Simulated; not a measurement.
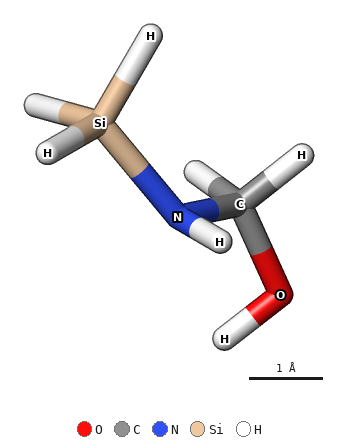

Figure 1. The structure as given in the input (stick view, seen at a tilt). Bond lengths as drawn: C–H 1.10 Å, C–N 1.47 Å, C–O 1.43 Å, H–N 1.02 Å, H–O 0.99 Å, H–Si 1.42 to 1.43 Å and N–Si 1.75 Å.

# Run report: CH$_{7}$NOSi, frequency calculation

System: CH$_{7}$NOSi, SMILES OCN[SiH3].
Method: HF/STO-3G, RHF.

The geometry was optimised with HF/STO-3G. Figures and captions count atoms from 1; the log counts them from 0 in places.

The input
```yaml
basis:
  gaussian:
    orbitals: STO-3G
crystal:
  periodic: [false, false, false]
  atoms:
    - {symbol: O, position_ang: [-1.031287, 1.955935, -0.858183]}
    - {symbol: C, position_ang: [-0.071484, 1.153555, -0.163514]}
    - {symbol: N, position_ang: [-0.280005, -0.277100, -0.442083]}
    - {symbol: Si, position_ang: [0.520949, -1.455288, 0.574815]}
    - {symbol: H, position_ang: [-1.891433, 1.512575, -0.647788]}
    - {symbol: H, position_ang: [0.915824, 1.523040, -0.483154]}
    - {symbol: H, position_ang: [-0.141701, 1.304297, 0.924991]}
    - {symbol: H, position_ang: [-0.138753, -0.436270, -1.444301]}
    - {symbol: H, position_ang: [0.090627, -1.252640, 1.915010]}
    - {symbol: H, position_ang: [1.940937, -1.334877, 0.527165]}
    - {symbol: H, position_ang: [0.151526, -2.750425, 0.118042]}
phonons:
  temperatures: {t_min: 298.15, t_max: 298.15, t_step: 1}
hamiltonian:
  xc: hf
```

Hardware: 1 thread of Arm Neoverse V2, 24 GiB of memory available, shared host.

Launched with:
```bash
dft run input.yaml --threads 1 --pin off --max-ram 3480MiB --events-out events.jsonl --progress --plain --runs-dir runs
```

Output
```
Functional definition: HF
  name "HF"
  exchange = exact_x
  correlation = 0
453 factors; integrals over basis functions are off by at most 1.2e-5 eV
mean field evaluation 1: about -12369.7941 eV, gradient 2.5e1 eV
mean field evaluation 2: about -12369.9545 eV, gradient 2.5e1 eV
mean field evaluation 4: about -12372.1129 eV, gradient 1.3e0 eV
mean field evaluation 8: about -12372.1209 eV, gradient 2.7e-2 eV
mean field -12372.12094242 eV, -454.6670585093 hartree, gradient 4.7e-5 eV, S^2 0.000000; 0 other end points of the search recorded, 0 dependent functions left out
the calculation of the forces begins
reference -12372.12094242 eV, -454.6670585093 hartree; 21, 21 occupied and 10, 10 virtual orbitals, 453 factors
these checks for a lower state are left out or cut short: stability, starts, cluster_reference, orbital_swaps, neighbouring_geometries, increment
453 factors; integrals over basis functions are off by at most 1.2e-5 eV
mean field evaluation 16: about -12372.1207 eV, gradient 6.1e-7 eV
mean field -12372.12071055 eV, -454.6670499883 hartree, gradient 1.1e-6 eV, S^2 0.000000; 0 other end points of the search recorded, 0 dependent functions left out
[... from here on the field's lines of each further geometry are left out, up to the last ...]
the calculation of the forces begins
reference -12372.12092402 eV, -454.6670578331 hartree; 21, 21 occupied and 10, 10 virtual orbitals, 453 factors
these checks for a lower state are left out or cut short: stability, starts, cluster_reference, orbital_swaps, neighbouring_geometries, increment
453 factors; integrals over basis functions are off by at most 1.2e-5 eV
mean field -12372.12092340 eV, -454.6670578103 hartree, gradient 1.1e-6 eV, S^2 0.000000; 0 other end points of the search recorded, 0 dependent functions left out
the calculation of the forces begins
reference -12372.12092340 eV, -454.6670578103 hartree; 21, 21 occupied and 10, 10 virtual orbitals, 453 factors
Total energy: -12372.12094242 eV, -454.6670585093 hartree
Atom 0 at    -1.031287     1.955935    -0.858183 Å, force    -0.000004     0.000345    -0.000281 eV/Å
Atom 1 at    -0.071484     1.153555    -0.163514 Å, force    -0.000537    -0.000487     0.000012 eV/Å
Atom 2 at    -0.280005    -0.277100    -0.442083 Å, force     0.000627     0.001345     0.000419 eV/Å
Atom 3 at     0.520949    -1.455288     0.574815 Å, force    -0.000509    -0.001776    -0.001359 eV/Å
Atom 4 at    -1.891433     1.512575    -0.647788 Å, force    -0.000108    -0.000418     0.000023 eV/Å
Atom 5 at     0.915824     1.523040    -0.483154 Å, force     0.000357     0.000518    -0.000215 eV/Å
Atom 6 at    -0.141701     1.304297     0.924991 Å, force    -0.000012    -0.000198    -0.000157 eV/Å
Atom 7 at    -0.138753    -0.436270    -1.444301 Å, force    -0.000027    -0.000371     0.000635 eV/Å
Atom 8 at     0.090627    -1.252640     1.915010 Å, force     0.000580     0.000168     0.000102 eV/Å
Atom 9 at     1.940937    -1.334877     0.527165 Å, force     0.000091     0.000479     0.000706 eV/Å
Atom 10 at     0.151526    -2.750425     0.118042 Å, force    -0.000457     0.000395     0.000114 eV/Å
Dipole moment:     0.143795    -0.285505     0.120008 e Å
Vibrations: 95.40 133.08 243.13 380.72 461.62 693.39 810.56 868.13 974.38 1158.10 1189.88 1223.46 1245.59 1283.21 1344.00 1426.14 1618.54 1712.09 1763.35 1833.66 2860.11 2906.30 2925.68 3517.71 3626.81 4024.48 4238.29 cm⁻¹, zero-point energy 2.762233 eV
```

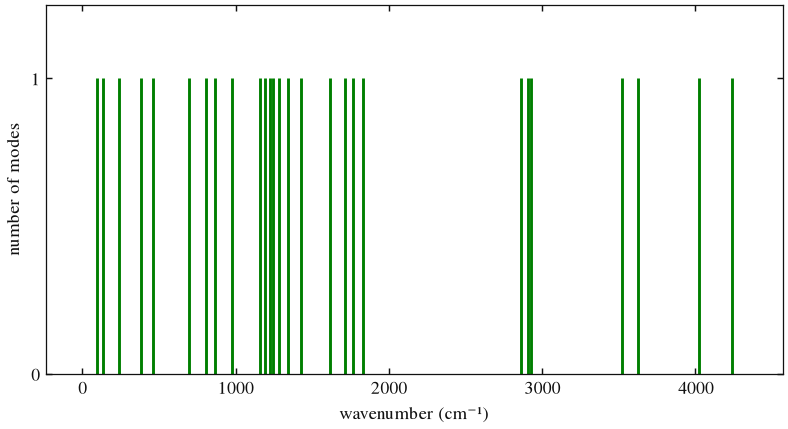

Figure 2. Harmonic vibrational wavenumbers from the force constants; neighbouring modes closer than 19 cm⁻¹ are counted in one stick. 27 modes from 95 to 4238 cm⁻¹, none imaginary.

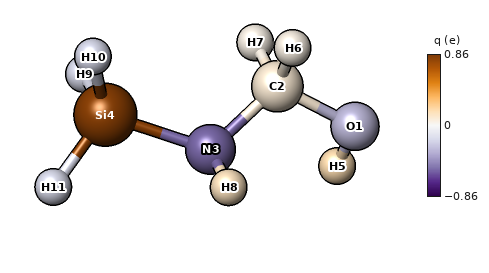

Figure 3. Mulliken charges, as the colour of each atom (ball-and-stick view, seen at a tilt; atoms are numbered from 1 in the order of the input; Mulliken charges depend strongly on the basis). By element: O −0.29, C +0.09, N −0.54, Si +0.82 and H −0.17 to +0.18 e.

Key numbers

- outcome: converged
- total energy: −454.667059 hartree
- basis functions: 31
- largest force: 0.002 eV/Å
- zero-point energy: 0.101510 hartree
- dipole moment: 1.64 D
- wavenumbers, lowest and highest: 95 and 4238 cm⁻¹
- wall time: 27 s
- peak memory: 0.082 GiB
